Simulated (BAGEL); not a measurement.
**Be2Se2 ((BeSe)2 ring): levels of theory compared**

Aim: a comparison of 4 runs (B3LYP/6-31G*, B3LYP/aug-cc-pVDZ, PBE0/aug-cc-pVDZ, RI-MP2/aug-cc-pVDZ) of Be2Se2 ((BeSe)2 ring). 

The calculation is run with BAGEL 1.2.2.

4 further runs of the same task are left out: 4 set aside as unsound or not needed. Runs told in other sessions of the task aren't counted.

**1. The molecule**

Be2Se2 has 4 atoms, charge 0, and is taken as a singlet. The shape comes from GFN2-xTB, which is rough for such elements, and wasn't checked as a minimum.

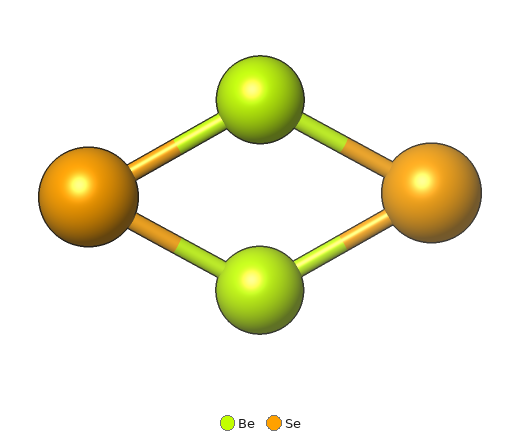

Viewed from a chosen angle; beryllium green, selenium orange.

**2. The energy at B3LYP/6-31G(d) (density fitting with qzvpp-jkfit, spherical functions) (run 1)**

Contents of input.json:

```json
{ "bagel" : [

{
  "title" : "molecule",
  "basis" : "6-31gs.json",
  "df_basis" : "qzvpp-jkfit",
  "angstrom" : true,
  "geometry" : [
    { "atom" : "Be", "xyz" : [   -0.642760,   -0.411350,    0.658320 ] },
    { "atom" : "Se", "xyz" : [    0.892840,    0.800440,    1.366570 ] },
    { "atom" : "Be", "xyz" : [    0.642200,    0.411540,   -0.658120 ] },
    { "atom" : "Se", "xyz" : [   -0.892280,   -0.800640,   -1.366780 ] }
  ]
},
{ "title" : "ks", "xc_func" : "b3lyp" },
{ "title" : "print", "file" : "orbitals.molden", "orbitals" : true }

]}
```

The basis set 6-31G* is read from a file made from the Basis Set Exchange's data (not shown).

Command:

```bash
$ BAGEL_NUM_THREADS=1 BAGEL input.json > input.out
```

The program printed:

```text
* using 1 threads per process

  ===============================================================
  ===============================================================

  *** Geometry ***

  { "atom" : "Be", "xyz" : [     -1.214640,     -0.777339,      1.244045 ] },
  { "atom" : "Se", "xyz" : [      1.687223,      1.512612,      2.582443 ] },
  { "atom" : "Be", "xyz" : [      1.213582,      0.777698,     -1.243667 ] },
  { "atom" : "Se", "xyz" : [     -1.686165,     -1.512990,     -2.582840 ] },

  Number of auxiliary basis functions:      634

  Since a DF basis is specified, we compute 2- and 3-index integrals:
    o Being stored without compression. Storage requirement is 0.043 GB

  Number of basis functions:       92
  Number of electrons      :       76

    * METHOD: MOLECULE                             0.49

  *** Kohn-Sham DFT ***

    * Removing 8198 points whose weight is below 1.00e-10
    * Grid points: 51426

  === Nuclear Repulsion ===
   310.9307982992

       - DIIS with orbital gradients will be used.

  === KS iteration (b3lyp / 6-31gs.json) ===
      0      -4676.95380234          0.13509893           0.39
      1      -4312.93850532          0.41274190           0.40
      2      -4686.42106383          0.15803729           0.39
      3      -4806.86971109          0.27258882           0.40
      4      -4825.59330071          0.14397577           0.40
      5      -4831.22405320          0.03812945           0.43
      6      -4831.53648240          0.03587126           0.40
      7      -4832.20407827          0.00244179           0.41
      8      -4832.20594278          0.00094823           0.40
      9      -4832.20654402          0.00016909           0.40
     10      -4832.20656465          0.00004654           0.41
     11      -4832.20656663          0.00001155           0.40
     12      -4832.20656670          0.00000454           0.39
     13      -4832.20656671          0.00000055           0.40
     14      -4832.20656671          0.00000010           0.40
     15      -4832.20656671          0.00000007           0.41
     16      -4832.20656671          0.00000004           0.41
     17      -4832.20656671          0.00000001           0.42
    * SCF iteration converged.

    * Permanent dipole moment:
           (    0.000972,    -0.000034,    -0.000447) a.u.

    * METHOD: KS                                   7.47

    * METHOD: PRINT                                0.02

  ===============================================================
```

Run time: 8.4 s. Hardware: 1 thread of Arm Neoverse V2, shared host; peak memory 0.31 GiB.

**3. A single-point energy at B3LYP/aug-cc-pVDZ (density fitting with qzvpp-jkfit) (run 2)**

Contents of calc.json:

```json
{ "bagel": [

{
  "title": "molecule",
  "basis": "aug-cc-pvdz.json",
  "df_basis": "qzvpp-jkfit",
  "angstrom": true,
  "geometry": [
    { "atom": "Be", "xyz": [   -0.642760,   -0.411350,    0.658320 ] },
    { "atom": "Se", "xyz": [    0.892840,    0.800440,    1.366570 ] },
    { "atom": "Be", "xyz": [    0.642200,    0.411540,   -0.658120 ] },
    { "atom": "Se", "xyz": [   -0.892280,   -0.800640,   -1.366780 ] }
  ]
},
{ "title": "ks", "xc_func": "b3lyp" },
{ "title": "print", "file": "orbitals.molden", "orbitals": true }

]}
```

The basis set aug-cc-pVDZ is read from a file made from the Basis Set Exchange's data (not shown).

Command:

```bash
$ BAGEL_NUM_THREADS=1 BAGEL calc.json > calc.out
```

The program printed:

```text
* using 1 threads per process

  ===============================================================
  ===============================================================

  *** Geometry ***

  { "atom" : "Be", "xyz" : [     -1.214640,     -0.777339,      1.244045 ] },
  { "atom" : "Se", "xyz" : [      1.687223,      1.512612,      2.582443 ] },
  { "atom" : "Be", "xyz" : [      1.213582,      0.777698,     -1.243667 ] },
  { "atom" : "Se", "xyz" : [     -1.686165,     -1.512990,     -2.582840 ] },

  Number of auxiliary basis functions:      634

  Since a DF basis is specified, we compute 2- and 3-index integrals:
    o Being stored without compression. Storage requirement is 0.071 GB

  Number of basis functions:      118
  Number of electrons      :       76

    * METHOD: MOLECULE                             0.53

  *** Kohn-Sham DFT ***

    * Removing 8198 points whose weight is below 1.00e-10
    * Grid points: 51426

  === Nuclear Repulsion ===
   310.9307982992

       - DIIS with orbital gradients will be used.

  === KS iteration (b3lyp / aug-cc-pvdz.json) ===
      0      -4818.80974625          0.04862699           0.55
      1      -4814.19763907          0.17884156           0.55
      2      -4825.76647959          0.04996687           0.54
      3      -4826.14270973          0.06501138           0.55
      4      -4832.58924201          0.01082090           0.54
      5      -4832.71596351          0.00817715           0.56
      6      -4832.73154781          0.00529010           0.55
      7      -4832.74218257          0.00408650           0.53
      8      -4832.75460686          0.00018193           0.54
      9      -4832.75463994          0.00004665           0.57
     10      -4832.75464070          0.00003387           0.54
     11      -4832.75464125          0.00000641           0.56
     12      -4832.75464129          0.00000081           0.54
     13      -4832.75464129          0.00000017           0.55
     14      -4832.75464129          0.00000008           0.54
     15      -4832.75464129          0.00000003           0.54
     16      -4832.75464129          0.00000001           0.54
    * SCF iteration converged.

    * Permanent dipole moment:
           (    0.000922,     0.000004,    -0.000439) a.u.

    * METHOD: KS                                   9.56

    * METHOD: PRINT                                0.02

  ===============================================================
```

Run time: 11 s. Hardware: 1 thread of Arm Neoverse V2, shared host; peak memory 0.4 GiB.

Run 3 isn't shown in full; the table further down has it.

**4. A single-point energy at RI-MP2/aug-cc-pVDZ (density fitting with qzvpp-jkfit) (run 4)**

Contents of input.json:

```json
{ "bagel": [

{
  "title": "molecule",
  "basis": "aug-cc-pvdz.json",
  "df_basis": "qzvpp-jkfit",
  "angstrom": true,
  "geometry": [
    { "atom": "Be", "xyz": [      -0.642760,      -0.411350,       0.658320 ] },
    { "atom": "Se", "xyz": [       0.892840,       0.800440,       1.366570 ] },
    { "atom": "Be", "xyz": [       0.642200,       0.411540,      -0.658120 ] },
    { "atom": "Se", "xyz": [      -0.892280,      -0.800640,      -1.366780 ] }
  ]
},

{
  "title": "hf"
},

{
  "title": "mp2",
  "ncore": 18
}

]}
```

The basis set aug-cc-pVDZ is read from a file made from the Basis Set Exchange's data (not shown).

Command:

```bash
$ BAGEL_NUM_THREADS=1 BAGEL input.json > input.out
```

The program printed:

```text
* using 1 threads per process

  ===============================================================
  ===============================================================

  *** Geometry ***

  { "atom" : "Be", "xyz" : [     -1.214640,     -0.777339,      1.244045 ] },
  { "atom" : "Se", "xyz" : [      1.687223,      1.512612,      2.582443 ] },
  { "atom" : "Be", "xyz" : [      1.213582,      0.777698,     -1.243667 ] },
  { "atom" : "Se", "xyz" : [     -1.686165,     -1.512990,     -2.582840 ] },

  Number of auxiliary basis functions:      634

  Since a DF basis is specified, we compute 2- and 3-index integrals:
    o Being stored without compression. Storage requirement is 0.071 GB

  Number of basis functions:      118
  Number of electrons      :       76

    * METHOD: MOLECULE                             0.54

  *** RHF ***

  === Nuclear Repulsion ===
   310.9307982992

      * DIIS with orbital gradients will be used.

  === RHF iteration (aug-cc-pvdz.json) ===
      0      -4828.93268570          0.00950613           0.29
      1      -4829.02174854          0.00537147           0.27
      2      -4829.04183512          0.00127523           0.28
      3      -4829.04406468          0.00018331           0.28
      4      -4829.04411454          0.00005763           0.27
      5      -4829.04411967          0.00001440           0.27
      6      -4829.04412007          0.00000406           0.26
      7      -4829.04412010          0.00000075           0.27
      8      -4829.04412010          0.00000014           0.27
      9      -4829.04412010          0.00000005           0.27
     10      -4829.04412010          0.00000002           0.27
     11      -4829.04412010          0.00000000           0.27
    * SCF iteration converged.

    * Permanent dipole moment:
           (    0.001153,    -0.000047,    -0.000529) a.u.

    * METHOD: HF                                   3.68

  *** RHF ***

  === Nuclear Repulsion ===
   310.9307982992

      * DIIS with orbital gradients will be used.

  === RHF iteration (aug-cc-pvdz.json) ===
      0      -4829.04412010          0.00000000           0.26
    * SCF iteration converged.

    * Permanent dipole moment:
           (    0.001153,    -0.000047,    -0.000529) a.u.

  === DF-MP2 calculation ===

    * freezing 18 orbitals
    * 3-index integral transformation done
    * assembly done

      MP2 correlation energy:   -0.3496314783      0.18

      MP2 total energy:       -4829.3937515802

    * METHOD: MP2                                  0.73

  ===============================================================
```

It took 5.4 s on 1 thread of Arm Neoverse V2, shared host; peak memory 0.23 GiB.

**5. Overview of the runs**

| run | level | frozen core orbitals | energy (Eh) | dipole moment (D) | HOMO energy (eV) | LUMO energy (eV) | wall time |
| --- | --- | --- | --- | --- | --- | --- | --- |
| 1 | B3LYP/6-31G* (density fitting with qzvpp-jkfit, spherical functions) | – | -4832.206567 | 0.00 | -6.27 | -2.97 | 8.4 s |
| 2 | B3LYP/aug-cc-pVDZ (density fitting with qzvpp-jkfit) | – | -4832.754641 | 0.00 | -6.39 | -3.14 | 11 s |
| 3 | PBE0/aug-cc-pVDZ (density fitting with qzvpp-jkfit) | – | -4832.061547 | 0.00 | -6.63 | -2.91 | 11 s |
| 4 | RI-MP2/aug-cc-pVDZ (density fitting with qzvpp-jkfit) | 18 | -4829.393752 | – | – | – | 5.4 s |

**6. Results**

| quantity | value |
| --- | --- |
| run 4: total energy | -4829.39375 Eh |
| run 4: correlation energy (18 core orbitals frozen) | -349.6 mEh |

Over runs 1, 2, 3 the HOMO–LUMO gap runs from 3.24 eV (B3LYP/aug-cc-pVDZ) to 3.72 eV (PBE0/aug-cc-pVDZ). Totals of different functionals can't be ranked against each other. All runs together took 35 s, the longest 11 s.
